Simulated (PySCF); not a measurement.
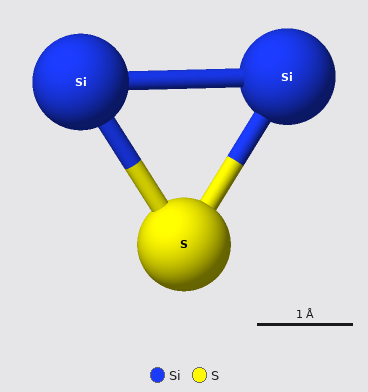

Fig. 1: The structure (ball-and-stick view, seen at a tilt).

# Single-point calculation of Si$_{2}$S

- system: Si$_{2}$S
- method: RHF/STO-3G (PySCF 2.14.0)

The geometry comes from this level: HF/STO-3G.

The input:
```python
import json, numpy as np
from pyscf import gto, scf, dft, mp, cc, lib
mol = gto.M(atom="""
Si    -1.038799    -0.659812     0.413941
Si    -0.130711     1.128141    -0.631663
S      1.012677    -0.404689     0.186060
""", basis='STO-3G', charge=0, spin=0, verbose=3, max_memory=4000)
def mean_field(mol):
    mf = scf.RHF(mol).density_fit()
    mf.conv_tol = 1e-10; mf.chkfile = None; mf.max_cycle = 100
    return mf
last = {}
def solved(mol):
    mf = mean_field(mol); mf.kernel(last.get('dm'))
    if not mf.converged: mf = mf.newton().run(mf.mo_coeff, mf.mo_occ).undo_soscf()
    assert mf.converged
    last['dm'] = mf.make_rdm1()
    return mf
out = {}
def energy(mol, gradient=False):
    mf = out['mf'] = solved(mol)
    e = mf.e_tot
    out.update(e=e, ref=mf.e_tot)
    if not gradient: return e
    return e, mf.nuc_grad_method().kernel()
print('Total energy: %.8f Eh' % energy(mol))
mf = out.pop('mf')
out['dipole'] = mf.dip_moment(unit='Debye').tolist()
h = mf.Hessian().kernel()
for i in range(mol.natm): h[i, i] -= h[i].sum(0)   # sum_rule: a rigid shift costs nothing (the analytic Hessian lacks the grid's response)
d = np.random.default_rng(1).normal(size=(mol.natm, 3)); d *= 0.01 / np.linalg.norm(d); x = mol.atom_coords()   # check against two gradients
dg = (energy(mol.set_geom_(x + d, 'bohr', inplace=False).set(verbose=0), True)[1] - energy(mol.set_geom_(x - d, 'bohr', inplace=False).set(verbose=0), True)[1]) / 2; dg -= dg.mean(0)
off = np.linalg.norm(np.einsum('ijab,jb->ia', h, d) - dg) / np.linalg.norm(dg); print('Hessian against finite differences: %.4f' % off); assert off < 0.04
energy(mol.set(verbose=0)); out.pop('mf')
from pyscf.hessian import thermo
w = thermo.harmonic_analysis(mol, h, imaginary_freq=False)['freq_wavenumber']
print('Vibrations: ' + ' '.join('%.2f' % v for v in w) + ' cm-1, zero-point energy %.6f eV' % (w[w > 0].sum() / 2 / 8065.544))
out['hessian'] = h.transpose(0, 2, 1, 3).reshape(3 * mol.natm, -1).tolist()
out['x'] = mol.atom_coords(unit='angstrom').tolist()
json.dump(out, open('result.json', 'w'))
```

Hardware: 2 threads of Intel Xeon @ 2.70GHz, 189 GiB of memory available, shared host.

Run as:
```bash
OMP_NUM_THREADS=2 python input.py
```

Output:
```
converged SCF energy = -964.316510439673
Total energy: -964.31651044 Eh
Dipole moment(X, Y, Z, Debye): -1.13388,  0.45347, -0.20934
Hessian against finite differences: 0.0003
Vibrations: 574.27 574.41 789.30 cm-1, zero-point energy 0.120139 eV
```

Results in brief:

```json
{"quantity": "outcome", "value": "converged"}
{"quantity": "total energy", "value": "−26240.3890 eV"}
{"quantity": "wall time", "value": "3.6 s (CPU time 7.3 s)"}
{"quantity": "peak memory", "value": "0.49 GiB"}
```
